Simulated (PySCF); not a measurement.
**C7H7NSi: density, localisation and related maps**

```xyz
16

C    -1.2890   -1.3488    0.0929
C    -0.8933   -0.0403   -0.5740
Si   -1.8171    1.5850   -0.0532
C    -0.0155    1.7877    0.4749
C     0.3658    0.5794    0.0094
C     1.6115   -0.0366    0.0284
C     2.6786   -0.6198    0.0165
C     3.8808   -1.2475    0.0192
N     4.9007   -1.7816    0.0214
H    -2.2373   -1.7044   -0.3044
H    -1.3956   -1.2126    1.1677
H    -0.5350   -2.1169   -0.0794
H    -0.7856   -0.2064   -1.6491
H    -2.8039    1.4219    1.0100
H    -2.2912    2.4320   -1.1438
H     0.6186    2.5179    0.9522
```

Geometry: GFN2-xTB.

The calculation used CAM-B3LYP/def2-SVPD, SCF density, gas phase in PySCF 2.14.0.

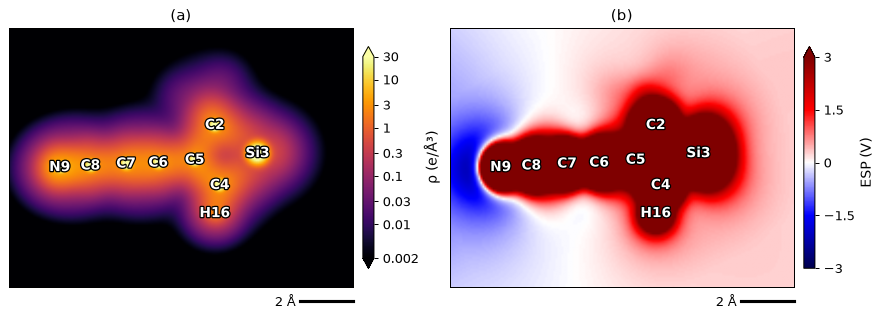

Figure 1. (a) total electron density; (b) electrostatic potential on the plane of atoms C5, C4 and H16.

What does the map show?

Atoms in the plane: C, Si, N and H.
C–N (1.15 Å): the density is about 3.5 e/Å³ at the midpoint.
C–C (1.22 Å): ρ is about 2.6 e/Å³ halfway.
C–Si (1.89 Å): the density is about 0.9 e/Å³ at the midpoint.
C–H (1.08 Å): ρ is about 2 e/Å³ halfway.
C–C (1.35 Å): ρ at the midpoint is about 2.2 e/Å³.
In this plane, outside the dense part of the molecule, the potential is most negative (−2.0 V) near N9.

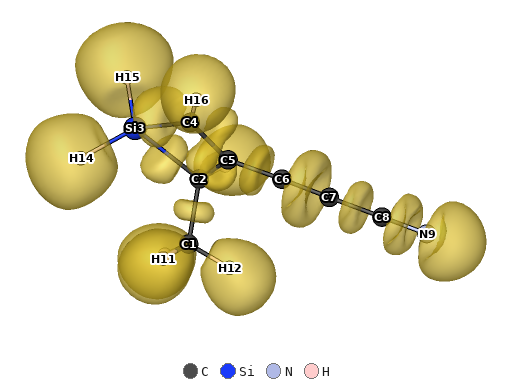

Figure 2. Isosurface of the electron localisation function at 0.8 (yellow), seen at a tilt. Only the valence region is drawn (cores and ρ < 0.01 e/Å³ removed).

Where are the electrons localised?

The surface consists of six regions between bonded C–C atoms (shared pairs), one region between bonded C–N atoms (shared pairs), two regions between bonded C–Si atoms (shared pairs), seven regions around hydrogen nuclei and one lobe on N, pointing away from the bonds (lone pairs). Profiles from the grid: C–N (1.15 Å): the ELF peaks at about 0.85 between the atoms (a short, multiple covalent bond). C–C (1.22 Å): the ELF peaks at about 0.85 between the atoms: a multiple bond.

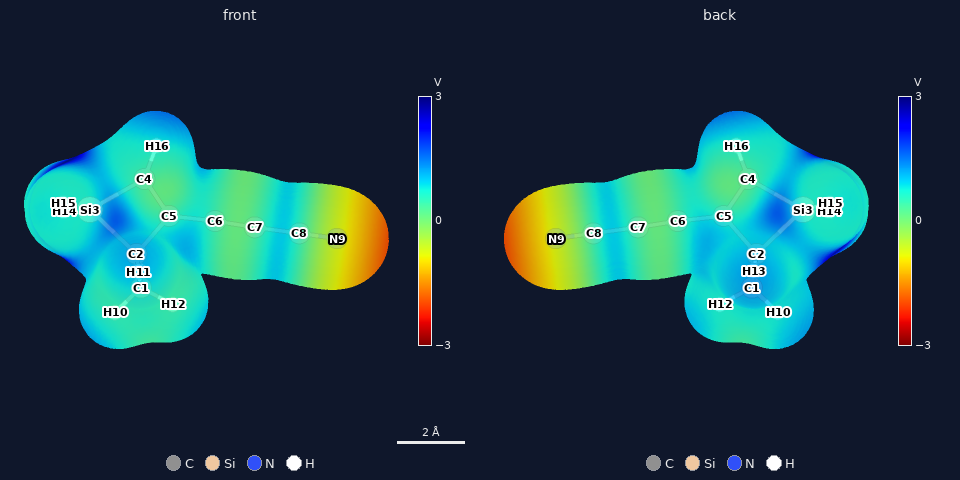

Figure 3. The molecular electrostatic potential painted on the density surface at 0.004 e/bohr³, seen from the front and from behind; red is negative and blue positive.

Describe the electrostatic potential map.

The most negative region (about −1.9 V) lies over N9, the most positive (about +2.8 V) over Si3. N9 is a likely acceptor of a hydrogen bond.

Timing: the TDDFT CAM-B3LYP/def2-SVPD run behind this (16 atoms in its input) needed 2.1 min of wall time on one thread of Arm Neoverse N1, with a peak memory of 1.1 GiB. The host was shared with other jobs.
